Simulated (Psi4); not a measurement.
# CH3FMg (MgMeF): PBE0-2/jun-cc-pVTZ (density fitting, density fitting for correlation)

What is the vertical ionisation energy of CH3FMg (MgMeF) at PBE0-2/jun-cc-pVTZ (density fitting, density fitting for correlation)? 

The calculation is run with Psi4 1.11.

3 further runs of the same task are left out: 2 that didn't finish, 1 set aside as unsound or not needed.

**1. Starting point**

The species is CH3FMg (6 atoms), meant as a singlet with charge 0. SMILES: `[CH3][Mg][F]`. Geometry: a GFN1-xTB relaxation, a rough one for these elements and not checked as a minimum.

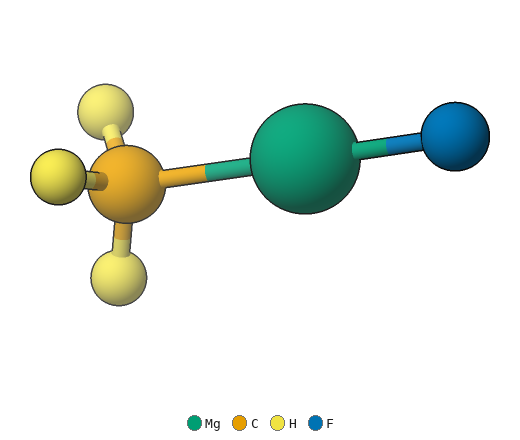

The structure, seen from a chosen angle (magnesium teal, carbon amber, hydrogen yellow, fluorine blue).

**2. The energy at PBE0-2/jun-cc-pVTZ (density fitting, density fitting for correlation)**

File ch3fmg.xyz:

```xyz
6
CH3FMg
Mg    -0.017630     0.002740    -1.251670
C      0.001890    -0.001730     0.779460
H     -0.432200     0.921930     1.155870
H      1.027010    -0.085090     1.134990
H     -0.574530    -0.845550     1.153070
F     -0.004540     0.007710    -2.971710
```

File ch3fmg.py:

```python
import psi4

psi4.set_memory('1600 MB')
psi4.set_num_threads(1)
psi4.core.set_output_file('ch3fmg.out', False)

with open('ch3fmg.xyz') as f:
    atoms = ''.join(f.readlines()[2:])
geom = psi4.geometry('0 1\n' + atoms + '')

options = {'basis': 'jun-cc-pVTZ', 'scf_type': 'df', 'freeze_core': True}
psi4.set_options(options)

energy_value = psi4.energy('pbe0-2')
print('E =', round(energy_value, 9))
```

Command:

```sh
$ python ch3fmg.py
```

ch3fmg.out:

```text
[...]
  Running in c1 symmetry.
[...]
  Nuclear repulsion =   79.918315118910485
[...]
  Multiplicity = 1
[...]
  Nalpha       = 15
  Nbeta        = 15
[...]
    Number of basis functions: 163
[...]
   @DF-RKS iter   1:  -339.01150243325981   -9.45842e-01   4.64119e-03 DIIS/ADIIS
[...]
   @DF-RKS iter   7:  -339.25953420559563   -6.50727e-07   8.95643e-07 DIIS
[...]
    Orbital Energies [Eh]
    ---------------------
    Doubly Occupied:
       1A    -48.436303     2A    -25.771447     3A    -10.910859
       4A     -3.596702     5A     -2.172964     6A     -2.172963
       7A     -2.169642     8A     -1.368511     9A     -0.848322
      10A     -0.535564    11A     -0.507467    12A     -0.507463
      13A     -0.502779    14A     -0.502636    15A     -0.354971
[...]
  @DF-RKS Final Energy:  -339.25953420559563
   => Energetics <=
    Nuclear Repulsion Energy =             79.9183151189104848
    One-Electron Energy =                -632.5404842919613202
    Two-Electron Energy =                 220.5507811714711011
    DFT Exchange-Correlation Energy =      -7.1881462040159354
    Empirical Dispersion Energy =           0.0000000000000000
    VV10 Nonlocal Energy =                  0.0000000000000000
    Total Energy =                       -339.2595342055956280
[...]
 Multipole Moments:
 ------------------------------------------------------------------------------------
     Multipole            Electronic (a.u.)      Nuclear  (a.u.)        Total (a.u.)
 ------------------------------------------------------------------------------------
 L = 1.  Multiply by 2.5417464519 to convert [e a0] to [Debye]
 Dipole X            :         -0.0690652            0.0381739           -0.0308914
 Dipole Y            :          0.0180157           -0.0213299           -0.0033142
 Dipole Z            :         -7.7062420            8.4054552            0.6992131
 Magnitude           :                                                    0.6999030
[...]
```

On the terminal:

```text
E = -339.521154814
```

Run time: 5.7 s. Hardware: 1 thread of AMD EPYC 9R45 (Zen 5), shared host; peak memory 0.97 GiB.

**3. The doublet cation, same level**

File job.in:

```
memory 1600 mb

molecule geom {
  1 2
  Mg    -0.017630     0.002740    -1.251670
  C      0.001890    -0.001730     0.779460
  H     -0.432200     0.921930     1.155870
  H      1.027010    -0.085090     1.134990
  H     -0.574530    -0.845550     1.153070
  F     -0.004540     0.007710    -2.971710
  units angstrom
}

set {
  basis       jun-cc-pVTZ
  reference   uks
  scf_type    df
  freeze_core true
}

energy('pbe0-2')
print_variables()
```

Command:

```sh
$ psi4 job.in job.out -n 1
```

job.out:

```text
[...]
  Running in c1 symmetry.
[...]
  Nuclear repulsion =   79.918315118910485
[...]
  Multiplicity = 2
[...]
  Nalpha       = 15
  Nbeta        = 14
[...]
    Number of basis functions: 163
[...]
   @DF-UKS iter   1:  -338.79383181234908   -7.28171e-01   3.51919e-03 ADIIS/DIIS
[...]
   @DF-UKS iter   8:  -338.92101109993104   -4.24052e-07   5.40267e-07 DIIS
[...]
   @S^2 Observed:                7.551595611E-01
[...]
    Orbital Energies [Eh]
    ---------------------
    Alpha Occupied:
       1A    -48.743110     2A    -25.949820     3A    -11.264697
       4A     -3.895523     5A     -2.472082     6A     -2.470183
       7A     -2.470181     8A     -1.543758     9A     -1.205101
      10A     -0.826551    11A     -0.826402    12A     -0.765441
      13A     -0.705762    14A     -0.679882    15A     -0.679882
    Alpha Virtual:
      16A     -0.186137    17A     -0.137256    18A     -0.137230
      19A     -0.103129    20A     -0.076846    21A     -0.076821
      22A     -0.062013    23A     -0.055352    24A     -0.055099
      25A     -0.044826    26A     -0.043159    27A     -0.043136
[...]
  @DF-UKS Final Energy:  -338.92101109993104
   => Energetics <=
    Nuclear Repulsion Energy =             79.9183151189104848
    One-Electron Energy =                -624.5477731420465943
    Two-Electron Energy =                 212.8287405092408449
    DFT Exchange-Correlation Energy =      -7.1202935860358316
    Empirical Dispersion Energy =           0.0000000000000000
    VV10 Nonlocal Energy =                  0.0000000000000000
    Total Energy =                       -338.9210110999310359
[...]
 Multipole Moments:
 ------------------------------------------------------------------------------------
     Multipole            Electronic (a.u.)      Nuclear  (a.u.)        Total (a.u.)
 ------------------------------------------------------------------------------------
 L = 1.  Multiply by 2.5417464519 to convert [e a0] to [Debye]
 Dipole X            :         -0.0611313            0.0381739           -0.0229575
 Dipole Y            :          0.0107095           -0.0213299           -0.0106203
 Dipole Z            :         -4.7670309            8.4054552            3.6384243
 Magnitude           :                                                    3.6385122
[...]
```

Wall time 9 s (1 thread of AMD EPYC 9R45 (Zen 5), shared host); peak memory 0.97 GiB.

**4. Outcome**

Level: PBE0-2/jun-cc-pVTZ (density fitting, density fitting for correlation), 7 core orbitals frozen.

| quantity | value |
| --- | --- |
| singlet CH3FMg: total energy | -339.52115 Eh |
| singlet CH3FMg: HOMO energy (SCF part's orbitals) | -9.66 eV |
| singlet CH3FMg: LUMO energy (SCF part's orbitals) | 0.06 eV |
| singlet CH3FMg: HOMO–LUMO gap (SCF part's orbitals) | 9.72 eV |
| doublet cation: total energy | -339.15819 Eh |
| doublet cation: HOMO energy (SCF part's orbitals) (highest over α and β) | -18.48 eV |
| doublet cation: LUMO energy (SCF part's orbitals) (lowest over α and β) | -9.02 eV |
| doublet cation: ⟨S²⟩ | 0.755 |
| vertical ionisation energy (to the doublet cation) | 9.877 eV |

**Reading.** Removing an electron at fixed nuclei costs 9.88 eV (228 kcal/mol). −ε(HOMO) before ionisation, 9.66 eV, is 0.22 eV below this ionisation energy.
